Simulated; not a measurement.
# Layer-resolved density of states of H/Hf(0001)

The density of states of H/Hf(0001), projected onto the atoms of each layer (PBE, 6 × 6 k-points in the plane). Symbols along the top name the layers, the dashed line is the Fermi level. The brightest or darkest 1 % of values share one colour.

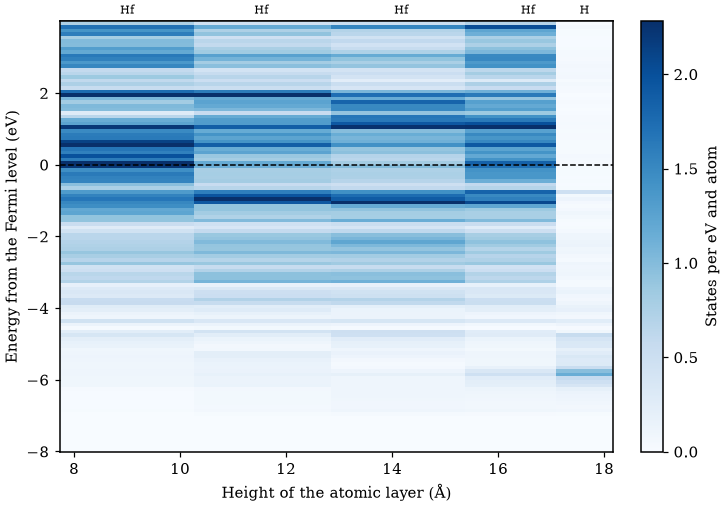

The filled H states in this window gather around −5.8 eV: 53 % of them lie within 0.75 eV of it. Within 1 eV of the Fermi level the Hf layer at 9.0 Å has the most states, 1.66 per eV and atom, and the H layer at 17.6 Å (one atom a cell, where full layers have four) the fewest, 0.05. There is one H atom to 35.5 Å² of surface. H sits on the upper face alone, in fcc hollows; whether it would rather sit elsewhere isn't told here. The lower face is bare. Spin–orbit coupling is left out.

Unless a measurement is named, the values are calculated.

Measured cost: 4 min on 4 threads of Arm Neoverse V1, shared host (relaxation of atoms and DOS, PBE, Hf16H, 17 atoms, k-mesh 6×6×1, cutoff 420 eV).
